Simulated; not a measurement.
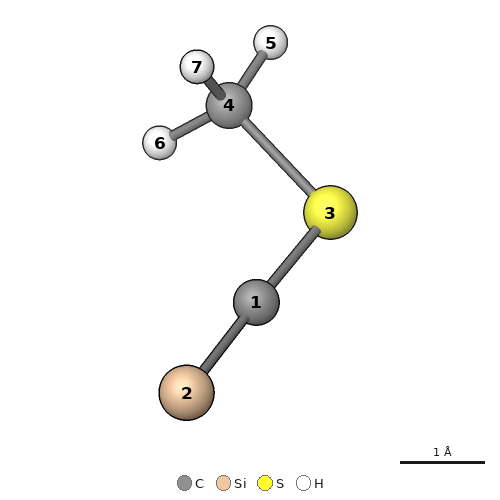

The atoms are numbered. State: charge −1, singlet. Computed geometry: PBE0-D4/def2-TZVPD optimisation. No frequency run is at hand to confirm it as a minimum.

What are the angles Si2–C1–S3, C1–S3–C4, S3–C4–H5, S3–C4–H6, H5–C4–H6, H6–C4–H7?

| angle | degrees |
| --- | --- |
| Si2–C1–S3 | 178.5 |
| C1–S3–C4 | 103.3 |
| S3–C4–H5 | 108.4 |
| S3–C4–H6 | 109.8 |
| H5–C4–H6 | 109.9 |
| H6–C4–H7 | 109.1 |

The PBE0-D4/def2-TZVPD run behind this (7 atoms in its input) took 33 s of wall time on 2 threads of Arm Neoverse V2. The host was shared, and the program was a development build.
